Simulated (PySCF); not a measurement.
# Excited-state calculation, with input and output: C₂HF₃O

- system: C₂HF₃O
- method: TDDFT CAM-B3LYP/def2-SVPD, vertical, gas phase, core orbitals frozen in the response (PySCF 2.14.0)

The geometry comes from this level: PBE0-D3(BJ)/def2-SVPD.

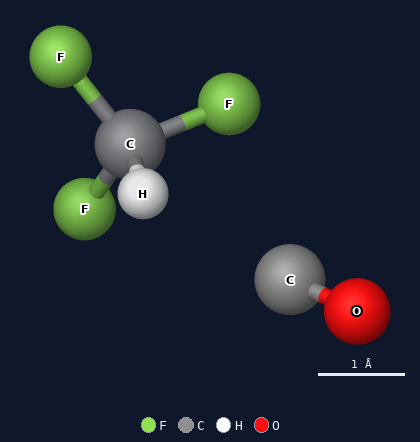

Figure 1. The structure (ball-and-stick view, seen at a tilt).

### Input file
```
{"job": {"kind": "uv", "xc": "CAM-B3LYP", "basis": "def2-SVPD", "nstates": 6, "ntriplets": 2}, "charge": 0, "multiplicity": 1, "parts": [{"atoms": "0-4", "charge": 0, "multiplicity": 1}, {"atoms": "5-6", "charge": 0, "multiplicity": 1}]}
F      1.192604    -0.479704    -0.433041
C      0.023293    -0.024185     0.017647
F     -0.939549    -0.842638    -0.407280
F      0.044102    -0.052811     1.349735
H     -0.158809     0.995614    -0.345487
C     -1.659027     2.600901    -1.831343
O     -2.356758     3.222302    -2.461993
```

The first line tells a small driver script what to run in PySCF; the rest is the geometry in Å.

Hardware: 1 CPU thread, shared host.

Run as:
```bash
OMP_NUM_THREADS=1 python <driver script> task.json out
```

### Output
```
coarse grid: 7136 points
cycle   1  E = -450.8568762971  dE =  7.630e-01  |g| = 1.007e+00  |ddm| = 2.973e+00
cycle   2  E = -450.6586536563  dE =  1.982e-01  |g| = 1.514e+00  |ddm| = 1.861e+00
cycle   3  E = -451.0385588466  dE = -3.799e-01  |g| = 2.043e-01  |ddm| = 1.096e+00
cycle   4  E = -451.0456142319  dE = -7.055e-03  |g| = 5.045e-02  |ddm| = 1.771e-01
cycle   5  E = -451.0460303521  dE = -4.161e-04  |g| = 1.108e-02  |ddm| = 3.514e-02
cycle   6  E = -451.0460515510  dE = -2.120e-05  |g| = 1.604e-03  |ddm| = 1.057e-02
cycle   7  E = -451.0460522202  dE = -6.692e-07  |g| = 1.976e-04  |ddm| = 3.497e-03
final grid: 73808 points
cycle   8  E = -451.1134700777  dE = -2.031e-05  |g| = 3.912e-03  |ddm| = 2.663e-02
cycle   9  E = -451.1134676740  dE =  2.404e-06  |g| = 5.570e-03  |ddm| = 5.967e-03
cycle  10  E = -451.1134726438  dE = -4.970e-06  |g| = 6.447e-04  |ddm| = 3.382e-03
cycle  11  E = -451.1134727085  dE = -6.464e-08  |g| = 2.872e-04  |ddm| = 5.734e-04
cycle  12  E = -451.1134727223  dE = -1.388e-08  |g| = 3.238e-05  |ddm| = 1.939e-04
cycle  13  E = -451.1134727225  dE = -2.002e-10  |g| = 1.148e-05  |ddm| = 4.263e-05
converged SCF energy = -451.1134727225

Static polarisability (au): isotropic 31.460, principal 29.189 29.523 35.669

Singlet excitations
state   eV       nm        f      main configurations
  1   8.5189    145.5   0.06358   H->L 0.68, H-1->L 0.28
  2   8.5214    145.5   0.06194   H->L+1 0.68, H-1->L+1 0.28
  3   9.7180    127.6   0.00000   H-7->L+1 0.49, H-8->L 0.48
  4  10.1142    122.6   0.00001   H-8->L+1 0.49, H-7->L 0.49
  5  10.1142    122.6   0.00001   H-8->L 0.49, H-7->L+1 0.48
  6  10.3849    119.4   0.00983   H-1->L 0.67, H->L 0.29

Triplet excitations (Tamm-Dancoff, eV): 6.0862 6.0917

== part 1 alone, relaxed ==
coarse grid: 4968 points
cycle   1  E = -337.7547601587  dE =  6.051e-01  |g| = 8.380e-01  |ddm| = 2.381e+00
cycle   2  E = -337.7155923246  dE =  3.917e-02  |g| = 1.033e+00  |ddm| = 1.322e+00
cycle   3  E = -337.8816785370  dE = -1.661e-01  |g| = 4.945e-02  |ddm| = 7.254e-01
cycle   4  E = -337.8820666180  dE = -3.881e-04  |g| = 1.431e-02  |ddm| = 4.852e-02
cycle   5  E = -337.8821076379  dE = -4.102e-05  |g| = 1.631e-03  |ddm| = 1.501e-02
cycle   6  E = -337.8821084885  dE = -8.506e-07  |g| = 2.356e-04  |ddm| = 3.521e-03
final grid: 51392 points
cycle   7  E = -337.9223842182  dE = -1.451e-05  |g| = 3.093e-03  |ddm| = 2.012e-02
cycle   8  E = -337.9223837421  dE =  4.761e-07  |g| = 3.643e-03  |ddm| = 4.192e-03
cycle   9  E = -337.9223857179  dE = -1.976e-06  |g| = 8.707e-05  |ddm| = 2.132e-03
cycle  10  E = -337.9223857193  dE = -1.437e-09  |g| = 6.554e-05  |ddm| = 1.430e-04
cycle  11  E = -337.9223857199  dE = -6.277e-10  |g| = 1.689e-05  |ddm| = 4.652e-05
converged SCF energy = -337.9223857199

Static polarisability (au): isotropic 18.339, principal 17.588 18.713 18.716

Singlet excitations
state   eV       nm        f      main configurations
  1  11.0001    112.7   0.02033   H->L 0.96
  2  11.6387    106.5   0.00000   H-1->L 0.95
  3  11.9910    103.4   0.00003   H->L+2 0.51, H-2->L 0.36
  4  11.9917    103.4   0.00003   H->L+3 0.51, H-3->L 0.36
  5  12.3732    100.2   0.25129   H->L+1 0.95
  6  12.4897     99.3   0.13466   H-2->L 0.57, H->L+2 0.33

Triplet excitations (Tamm-Dancoff, eV): 10.4234 11.4956

== part 2 alone, relaxed ==
coarse grid: 2176 points
cycle   1  E = -113.1010639562  dE =  1.530e-01  |g| = 5.512e-01  |ddm| = 1.575e+00
cycle   2  E = -112.9576606200  dE =  1.434e-01  |g| = 1.060e+00  |ddm| = 8.690e-01
cycle   3  E = -113.1612666800  dE = -2.036e-01  |g| = 1.878e-02  |ddm| = 5.721e-01
cycle   4  E = -113.1613291610  dE = -6.248e-05  |g| = 4.961e-03  |ddm| = 1.916e-02
cycle   5  E = -113.1613342927  dE = -5.132e-06  |g| = 1.046e-03  |ddm| = 4.660e-03
final grid: 22416 points
cycle   6  E = -113.1888463256  dE = -4.292e-06  |g| = 3.603e-03  |ddm| = 9.624e-03
cycle   7  E = -113.1888412763  dE =  5.049e-06  |g| = 6.552e-03  |ddm| = 5.412e-03
cycle   8  E = -113.1888488791  dE = -7.603e-06  |g| = 1.794e-04  |ddm| = 3.405e-03
cycle   9  E = -113.1888488854  dE = -6.290e-09  |g| = 2.077e-05  |ddm| = 1.870e-04
cycle  10  E = -113.1888488855  dE = -1.033e-10  |g| = 5.514e-06  |ddm| = 2.673e-05
converged SCF energy = -113.1888488855

Static polarisability (au): isotropic 12.966, principal 11.873 11.873 15.151

Singlet excitations
state   eV       nm        f      main configurations
  1   8.5180    145.6   0.08053   H->L+1 0.67, H->L 0.30
  2   8.5180    145.6   0.08053   H->L 0.67, H->L+1 0.30
  3   9.7683    126.9   0.00000   H-1->L 0.49, H-2->L+1 0.49
  4  10.1647    122.0   0.00000   H-1->L+1 0.44, H-2->L 0.44
  5  10.1647    122.0   0.00000   H-2->L+1 0.44, H-1->L 0.44
  6  11.7157    105.8   0.01472   H->L+2 0.91

Triplet excitations (Tamm-Dancoff, eV): 5.9973 5.9973
```

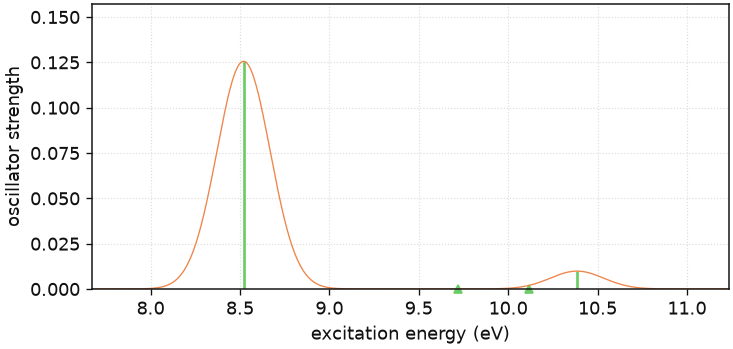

Figure 2. Computed excitations as sticks (degenerate states added up, dark ones marked on the axis), with a Gaussian envelope of 0.35 eV full width at half maximum, scaled to the tallest. Of the 6 states the lowest lies at 8.52 eV (f = 0.064); the strongest line is at 8.52 eV, or 146 nm (f = 0.126, summed over 2 states that lie within 0.004 eV).

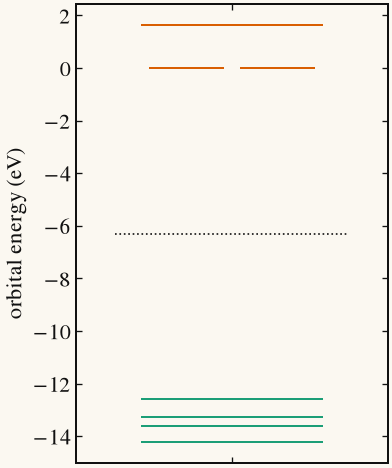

Figure 3. Orbital energies near the frontier; the dotted line parts filled from empty levels, and levels within 0.02 eV of each other stand side by side. Highest filled −12.57 eV, lowest empty −0.02 eV, 12.55 eV apart.

### Key numbers

- outcome: converged
- total energy: −451.113473 hartree
- HOMO: −12.57 eV
- LUMO: −0.02 eV
- dipole moment: 2.02 D
- mean polarisability: 31.46 a.u.
- lowest singlet excitation: 8.52 eV
- wall time: 21 s
- peak memory: 0.62 GiB

Hardware: one thread of Arm Neoverse V1. The machine was shared with other jobs.
